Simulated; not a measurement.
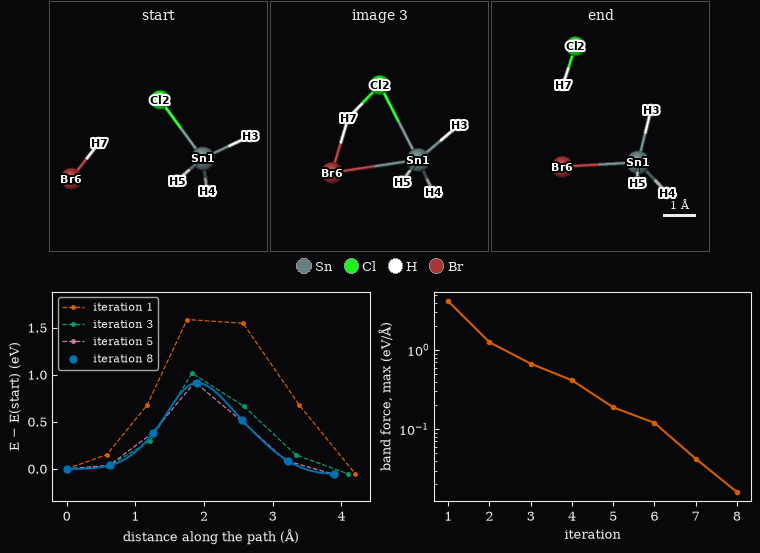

NEB run on SnH4BrCl, made up at the start of SnH3Cl and HBr. Images are numbered from 0 (start) to 6 (end). The plot follows the band through its iterations. A ball-and-stick model, seen at a tilt.

Method: RKS B3LYP/def2-SVP. Set-up: 5 movable images; climbing image; force threshold 0.03 eV/Å; iteration limit 60; starting path through a guess of the saddle point.

Did the band converge, and can the barrier be trusted?

Answer. The result is final at these settings. The band converged in 8 iterations. The largest component of the band force went from 4.2 to 0.016 eV/Å. The climbing image converged on the top of the path. Its vibrational analysis gives one imaginary mode (333i cm⁻¹), as a transition state must have. The first iteration put the highest image at 1.59 eV. The energy climbs by 0.91 eV to image 3 and then falls by 0.97 eV, so the end point sits at −0.05 eV.

Limits of the set-up: the start holds two separate molecules, 2.4 Å apart at their closest, whose relative position is a soft coordinate and is computed without a dispersion correction.

Wall-clock times: B3LYP/def2-SVP vibrational analysis, 47 s; B3LYP/def2-SVP path search (7 atoms), 1.7 min. They ran on 2 threads of Arm Neoverse V2. Each time covers all that its run computed. The hosts were shared with other jobs. The program was a development build.
